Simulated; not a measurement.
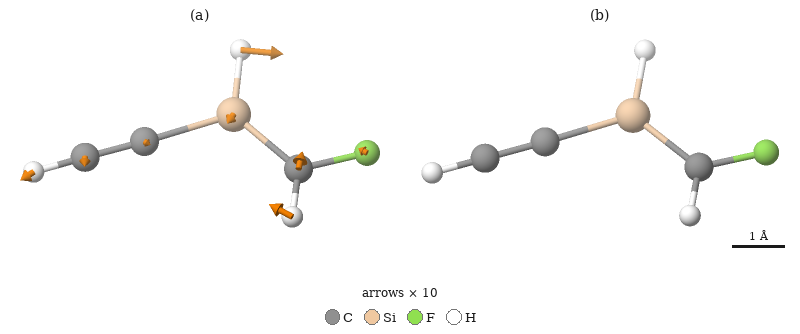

The structure of C3H3FSi before (left) and after (right) a relaxation, at one scale. The orange arrows give the displacements, magnified 10 times.

The picture is a ball-and-stick view, seen at a tilt.

The run prepares an end point of a later path (torsion) calculation, from a guessed geometry.

Method: RKS B3LYP/def2-SVP. Set-up: no spin polarisation; force threshold 0.015 eV/Å; at most 40 steps.

Summarise the run.

Answer. The largest move after the best rigid fit is that of an H atom, 0.084 Å. By element the largest moves are H 0.084 Å, C 0.041 Å, Si 0.025 Å, F 0.020 Å. Near-neighbour distances that change, for instance: C–F 1.375 → 1.344 Å, C–Si 1.832 → 1.804 Å, C–Si 1.759 → 1.732 Å, H–Si 1.450 → 1.474 Å. Among the angles between lasting bonds that change: C–Si–H 128.8° → 123.2°, Si–C–H 127.8° → 123.2°, C–Si–H 114.4° → 117.9°. After 6 geometry steps the energy has fallen by 9.56 kJ/mol. Largest force component: 1.8 eV/Å at the start, 0.0041 eV/Å at the end.

The B3LYP/def2-SVP relaxation behind this (8 atoms in its input) needed 20 s of wall time on one thread of Intel Xeon Platinum 8488C (Sapphire Rapids), with a peak memory of 0.2 GiB. The host was shared with other jobs. The program was a development build.
